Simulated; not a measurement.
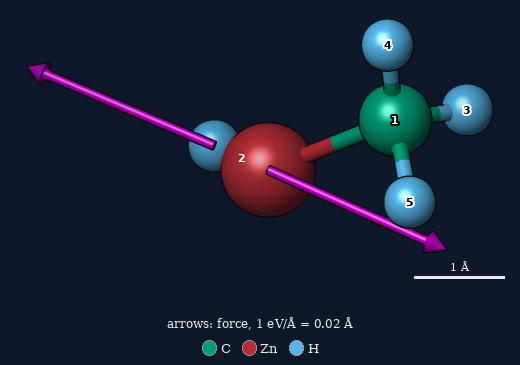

Starting geometry of CH4Zn (coarse preliminary run) with the computed forces as purple arrows. Style: ball-and-stick. Shown at a tilt.

The start comes from a force field.

Computed with an electronic-structure code, RKS PBE-D4/def2-SVP.

The input:
```yaml
crystal:
  periodic: [false, false, false]
  atoms:
    - {symbol: C, position_ang: [-0.113500, -0.355300, -0.350500]}
    - {symbol: Zn, position_ang: [0.477300, 0.844600, 0.820500]}
    - {symbol: H, position_ang: [0.626500, -1.025200, -0.584300]}
    - {symbol: H, position_ang: [-1.025500, -0.859000, -0.169100]}
    - {symbol: H, position_ang: [-0.302600, 0.346400, -1.257200]}
    - {symbol: H, position_ang: [0.379800, 0.984500, 1.494400]}
basis:
  gaussian: {orbitals: def2-SVP}
hamiltonian: {xc: pbe, dispersion: d4}
relax: {f_tol: 0.03, max_steps: 200}
```

Launched with:
```bash
dft run in.yaml --threads 4 --pin off --events-out ev --progress --plain --max-ram 10444MiB
```

Question: Is this structure relaxed? If not, where do the atoms go?

Answer: It isn't relaxed: the largest force vector, on H6, is 120.70 eV/Å. The final displacements follow the starting forces only in part (cosine between the two patterns 0.41). The largest move after the best rigid fit is that of H6, 0.97 Å. By element the largest moves are H 0.97 Å, Zn 0.25 Å, C 0.22 Å. Among the contacts that change: Zn2–H6 0.695 → 1.552 Å, C1–Zn2 1.778 → 1.944 Å, C1–H3 1.025 → 1.110 Å, C1–H4 1.058 → 1.110 Å. Bond angles that change, for instance: C1–Zn2–H6 136.7° → 180.0°, Zn2–C1–H5 99.2° → 111.5°, Zn2–C1–H4 119.7° → 111.5°. Over 7 geometry steps the energy falls by 2448.5 kJ/mol. Largest force component: 120 eV/Å at the start, 0.0048 eV/Å at the end.

Cost: the run behind this (6 atoms in its input) took 4 s of wall time on 4 threads of Arm Neoverse V2. The host was shared with other jobs. The program was a development build.
